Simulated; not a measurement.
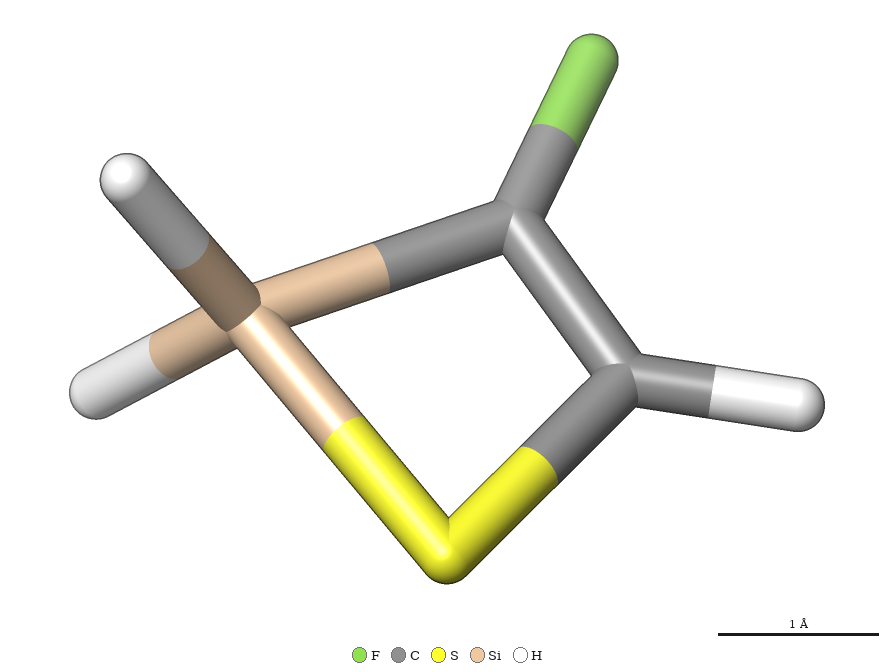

Starting geometry of the run.

The calculation was set up as follows.

```yaml
crystal:
  periodic: [false, false, false]
  atoms:
    - {symbol: F, position_ang: [-0.142604, 0.331127, 2.154481]}
    - {symbol: C, position_ang: [0.068410, 0.067893, 0.866465]}
    - {symbol: C, position_ang: [1.137868, -0.546463, 0.355305]}
    - {symbol: S, position_ang: [0.945065, -0.659522, -1.423221]}
    - {symbol: Si, position_ang: [-0.840309, 0.347207, -0.728821]}
    - {symbol: H, position_ang: [2.015848, -0.940774, 0.855994]}
    - {symbol: H, position_ang: [-0.990456, 1.745634, -1.196426]}
    - {symbol: H, position_ang: [-2.101623, -0.402102, -0.939576]}
basis:
  gaussian: {orbitals: def2-SVP}
hamiltonian: {xc: {name: PBE}, dispersion: d3bj}
md: {timestep: 0.5 fs, n_steps: 50, ensemble: nvt_langevin, temperature: 500, initial_velocities: maxwell_boltzmann, friction: 0.01, seed: 667}
```

Command:

```sh
dft run in.yaml --threads 2 --pin off --events-out ev --progress --plain --max-ram 4352MiB
```

Result (its end):

```
mean field -23527.99796900 eV, -864.6379775108 hartree, gradient 2.1e-5 eV, S^2 0.000000; 1 other end points of the search recorded, 0 dependent functions left out
the calculation of the forces begins
reference -23527.99799723 eV, -864.6379785483 hartree; 27, 27 occupied and 66, 66 virtual orbitals, 1039 factors
md step    50: t =    25.00 fs  T =   399.7 K  F+E_penalty+E_count = -23528.20382441 eV  E_kin = 0.413335 eV  (30 SCF iters)
Total energy: -23528.20385265 eV, -864.6455435954 hartree
Atom 0 at    -0.229181     0.356977     2.137124 Å, force     0.138124    -0.212160    -0.146010 eV/Å
Atom 1 at     0.069852     0.021006     0.867231 Å, force    -0.968814     0.758303     0.194818 eV/Å
Atom 2 at     1.242915    -0.459362     0.404914 Å, force     0.227218    -0.649527     0.929435 eV/Å
Atom 3 at     1.081084    -0.676078    -1.385965 Å, force    -0.189015     0.129615     0.071734 eV/Å
Atom 4 at    -0.884051     0.282605    -0.759952 Å, force     0.655338    -0.433419    -0.166797 eV/Å
Atom 5 at     2.062835    -0.792510     1.129386 Å, force    -0.423025     0.364679    -1.240724 eV/Å
Atom 6 at    -1.113046     1.647779    -1.287965 Å, force     0.327303     0.513787     0.051613 eV/Å
Atom 7 at    -2.194630    -0.343054    -1.170648 Å, force     0.232871    -0.471278     0.305930 eV/Å
Dipole moment:    -0.175356     0.048905    -0.000791 e Å
```

The run converged.

The calculation behind this (8 atoms in its input) took 83 s of wall time on 2 threads of Arm Neoverse V1. The host was shared with other jobs. The program was a development build.
